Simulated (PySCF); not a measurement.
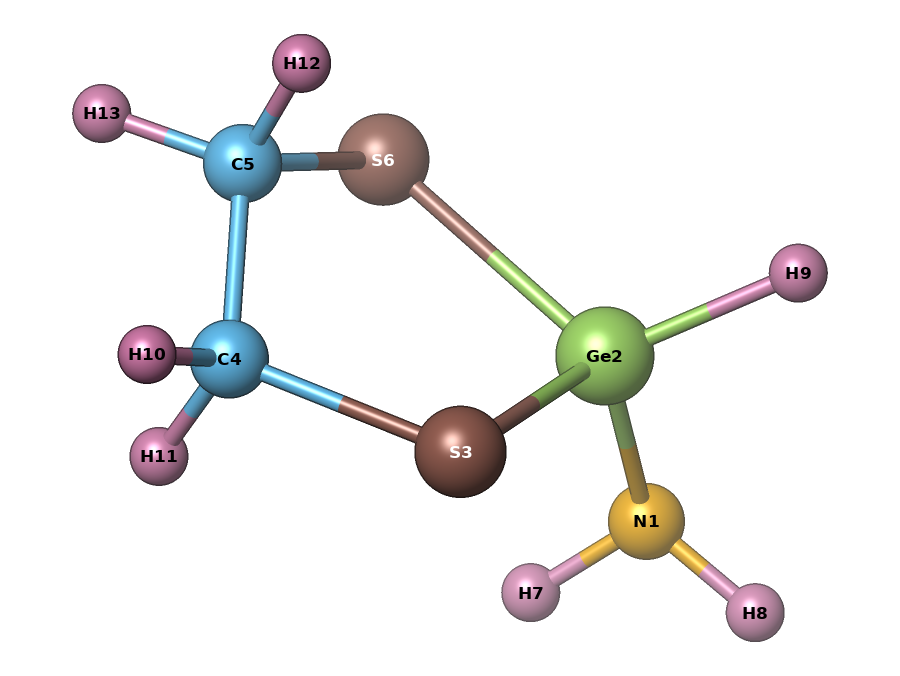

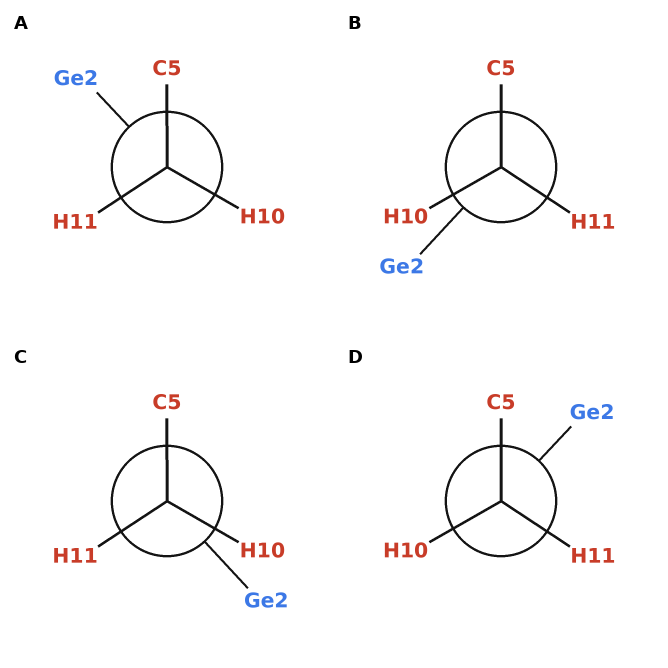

Atoms fade into the background with distance from the viewer. Bonds that would overlap in a projection are set slightly apart. Computed geometry: PBE0-D3(BJ)/def2-SVP optimisation. No frequency run is at hand to confirm it as a minimum.

Q: Which Newman projection shows the view along C4–S3, with C4 in front?

A: A. The torsion angle C5–C4–S3–Ge2 is −43°, synclinal (gauche).

Timing: the PBE0-D3(BJ)/def2-SVP geometry optimisation behind this (13 atoms in its input) took 1.9 min on one thread (processor not recorded).
